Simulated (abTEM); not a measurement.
# Atom columns of SnO₂ along [110]: a STEM simulation

SnO₂, tetragonal, space group P4₂/mnm (No. 136), with a = 4.815 Å and c = 3.230 Å. Multislice simulation (abTEM) with 300 keV electrons focused to a probe of 25 mrad half-angle, through 41 Å of crystal along [110], averaged over 2 snapshots of vibrating atoms. The potential is that of free atoms plus the change by bonding from a density by PBE in GPAW (a 550 eV cutoff and 4 × 4 × 6 k-points). The annular bright-field detector collects from 12 to 25 mrad. Columns that are equal by symmetry are averaged.

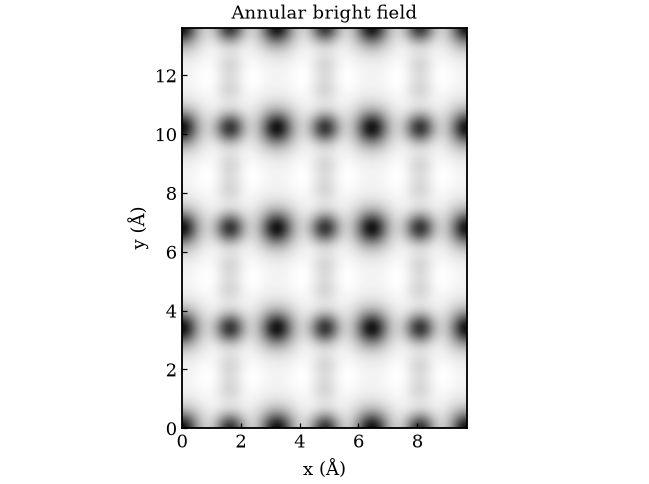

In the annular bright field atoms are dark: the Sn/O column lies about 31 % under the open gap, Sn about 26 % and O about 4 %. Some neighbouring columns of the same kind lie only 0.77 Å apart and run together in the picture. In the length of one repeat the Sn/O column holds three atoms and the Sn column one.

Run time: 2 min on 1 thread of Arm Neoverse V2, shared host (abTEM, STEM image, SnO2).
